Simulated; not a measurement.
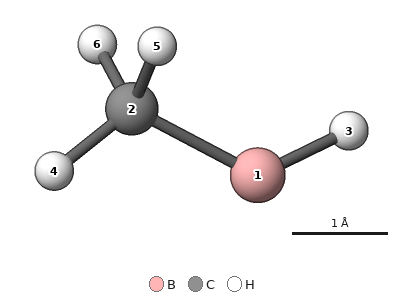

The structure (ball-and-stick view, seen at a tilt; atoms are numbered from 1 in the order of the input). Bond lengths as drawn: B–C 1.54 Å, B–H 1.21 Å and C–H 1.10 to 1.11 Å.

## Single-point calculation, with input and output: CH4B

- system: CH4B, multiplicity 2
- method: SVWN5/def2-TZVP, UKS

The geometry was optimised with PBE0/def2-SVP.

Input:
```yaml
crystal:
  periodic: [false, false, false]
  atoms:
    - symbol: B
      position_ang: [0.320874, 0.518772, 0.076878]
    - symbol: C
      position_ang: [0.511753, -0.872723, 0.712306]
    - symbol: H
      position_ang: [0.683306, 1.590549, 0.505670]
    - symbol: H
      position_ang: [-0.065615, -1.694076, 0.263372]
    - symbol: H
      position_ang: [1.586797, -1.098306, 0.548704]
    - symbol: H
      position_ang: [0.372584, -0.870615, 1.807970]
basis:
  gaussian: {orbitals: def2-TZVP}
magnetization: {spin_polarized: true, initial_magnetization: 1}
hamiltonian: {xc: {name: SVWN5}}
```

Run on 1 thread of Arm Neoverse V1, 24 GiB of memory available, shared host.

Command:
```bash
dft run input.yaml --threads 1 --pin off --max-ram 3480MiB --events-out events.jsonl --progress --plain --runs-dir runs
```

Log:
```
Functional definition: SVWN5
  name "SVWN5"
  exchange = slater_x
  correlation = vwn5_c
525 factors; their error is unknown
mean field evaluation 1: about -1749.0203 eV, gradient 4.3e1 eV
mean field evaluation 2: about -1737.4203 eV, gradient 5.8e1 eV
mean field evaluation 4: about -1757.6313 eV, gradient 1.8e0 eV
mean field evaluation 8: about -1757.6416 eV, gradient 3.9e-2 eV
mean field evaluation 16: about -1756.2482 eV, gradient 3.7e0 eV
mean field -1757.64160966 eV, -64.5921377829 hartree, gradient 2.9e-5 eV, S^2 0.751462; 0 other end points of the search recorded, 0 dependent functions left out
reference -1757.64164284 eV, -64.5921390020 hartree; 8, 7 occupied and 78, 79 virtual orbitals, 525 factors
Total energy: -1757.64164284 eV, -64.5921390020 hartree
```

Key numbers:

```json
{"quantity": "outcome", "value": "converged"}
{"quantity": "total energy", "value": "−64.592139 hartree"}
{"quantity": "basis functions", "value": "86"}
{"quantity": "⟨S²⟩", "value": "0.751"}
{"quantity": "SCF solution under orbital rotations", "value": "stable"}
{"quantity": "wall time", "value": "0.93 s"}
{"quantity": "peak memory", "value": "0.11 GiB"}
```
